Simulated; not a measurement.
## Electronic structure of C2H3AgO2 (Ag(CO)(OMe)) in real space

```xyz
8

Ag   -0.0234   -0.6789    1.1073
C     0.0785   -0.8380    3.0781
O     0.1451   -0.8781    4.2079
O    -0.1379   -0.6051   -0.8519
C    -0.0368    0.5038   -1.6828
H    -0.8287    1.2670   -1.5103
H    -0.1336    0.1917   -2.7442
H     0.9369    1.0376   -1.6039
```

Geometry: B3LYP-D4/def2-SVP; core potentials replace the inner electrons of Ag; not at a stationary point (largest force 1.0 eV/Å).

The calculation used RKS PBE0-D4/def2-TZVP.

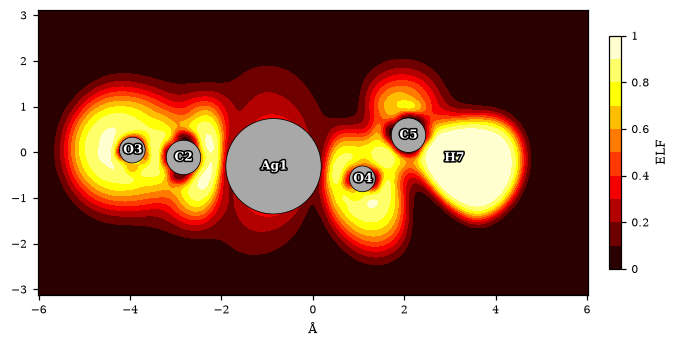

Figure 1. Electron localisation function on the plane of atoms O4, C5 and H7. Grey discs cover the atomic cores.

Q: Interpret the plot.

A:
- The plane passes through Ag, C, O and H nuclei.
- C–O (1.13 Å): the ELF peaks at about 0.85 between the atoms; a multiple bond.
- Ag–O (1.96 Å): the ELF peaks at about 0.85 in the valence shell of O, 0.6 Å from its nucleus, and is about 0.15 at the midpoint.
- C–Ag (1.98 Å): the ELF peaks at about 0.90 in the valence shell of C, 0.6 Å from its nucleus, and drops to about 0.20 between the two atoms.
- C–H (1.11 Å): the ELF climbs to about 1 towards the hydrogen, as it does in any bond to H: a covalent bond by its length.
- The ELF also peaks beside O3, away from the bonds: lone-pair regions.

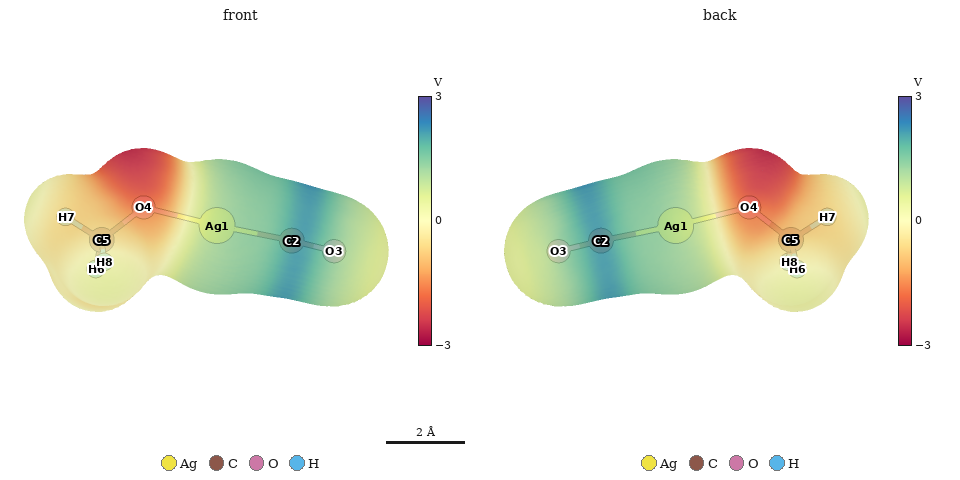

Figure 2. The electrostatic potential painted on the density surface at 0.004 e/bohr³, seen from the front and from behind; red is negative and blue positive.

Q: Which sites attract a positive test charge, and which a negative one?

A: A positive charge is drawn to the negative regions and a negative charge to the positive ones. The most negative region (about −2.5 V, or −58 kcal/mol for a unit charge) lies over O4, the most positive (about +2.2 V, or +51 kcal/mol for a unit charge) over C2. O4 is a likely acceptor of a hydrogen bond.

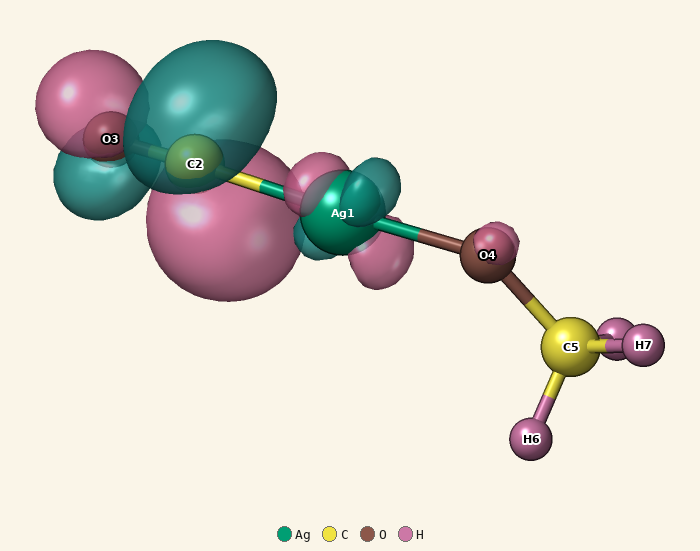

Figure 3. One frontier orbital at ±0.15 Å⁻³ᐟ² (teal and pink are the two phases), seen at an oblique angle.

Q: Which orbital is it: HOMO or LUMO?

A: The LUMO, at −2.33 eV. By Hirshfeld shares it lies mainly on C2 (about 50 %), O3 (about 25 %) and Ag1 (about 25 %); π-antibonding (π*) across C2–O3.

Time and hardware: the PBE0-D4/def2-TZVP single point behind this (8 atoms in its input) took 2.7 s on 4 threads of Arm Neoverse V2. The command was `dft run in.yaml --threads 4 --pin off --events-out ev --progress --plain --max-ram 3916MiB`. The host was shared, and the program was a development build.
